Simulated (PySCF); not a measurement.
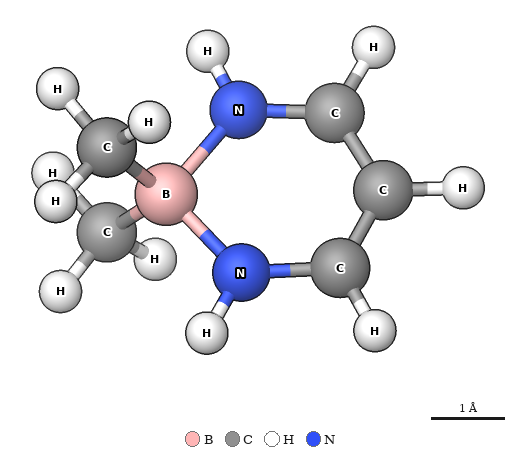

Starting structure of C$_{5}$H$_{11}$BN$_{2}$. The picture is a ball-and-stick view, seen at a tilt.

The start comes from GFN2-xTB. Its atoms were then displaced at random by about 0.03 Å.

All numbers below come from PBE0-D3(BJ)/def2-SVP geometry optimisation, gas phase (PySCF 2.14.0, density-fitted response routines).

```xyz
19

B     0.5558   -0.0816    0.3648
C     0.4135   -0.0321    1.9752
H    -0.6558   -0.0220    2.3239
H     1.0289    0.8538    2.4025
H     0.9088   -0.9187    2.3649
C     2.0006    0.0088   -0.2517
H     2.0509   -0.0176   -1.3336
H     2.6228   -0.8591    0.0711
H     2.5670    0.8867    0.1342
N    -0.2829    1.2315   -0.1574
C    -1.3619    1.2011   -0.9169
C    -1.8973    0.0219   -1.3432
C    -1.4300   -1.1526   -0.9922
N    -0.3350   -1.2253   -0.1873
H     0.0795    2.1062    0.0810
H    -1.7843    2.1916   -1.2342
H    -2.7843    0.0614   -1.9933
H    -1.8279   -2.0964   -1.2746
H     0.0687   -2.1640    0.0514
```

Predict the outcome.

H3 moves most after the best rigid fit: 0.11 Å. Largest moves by element: H 0.11 Å, B 0.09 Å, C 0.07 Å, N 0.03 Å. Among the contacts that change: C12–C13 1.312 → 1.397 Å, B1–N10 1.643 → 1.583 Å, C2–H4 1.160 → 1.104 Å, C13–N14 1.361 → 1.311 Å. Bond angles that change, for instance: C12–C13–H18 126.2° → 119.3°, B1–N14–H19 111.0° → 117.0°, C11–C12–C13 123.4° → 117.6°. Over 7 geometry steps the energy falls by 66.1 kJ/mol. Cost: 96 s on 1 thread of Arm Neoverse V2, with other jobs on the host.

The structure at the end:

```xyz
19

B     0.5072   -0.0108    0.3764
C     0.4631   -0.0315    1.9962
H    -0.5668   -0.0096    2.3928
H     1.0010    0.8307    2.4289
H     0.9530   -0.9332    2.4050
C     2.0101   -0.0127   -0.2302
H     2.0213   -0.0096   -1.3340
H     2.5849   -0.8953    0.1029
H     2.5833    0.8698    0.1063
N    -0.2931    1.2400   -0.1708
C    -1.3509    1.2182   -0.9445
C    -1.9419    0.0337   -1.3919
C    -1.3695   -1.1721   -0.9798
N    -0.3137   -1.2315   -0.2049
H     0.0509    2.1563    0.0925
H    -1.7840    2.1802   -1.2450
H    -2.8205    0.0499   -2.0320
H    -1.8155   -2.1185   -1.3097
H     0.0184   -2.1606    0.0266
```

The end point in the same view:

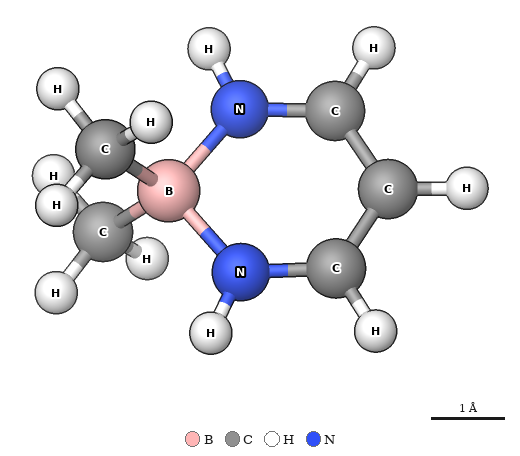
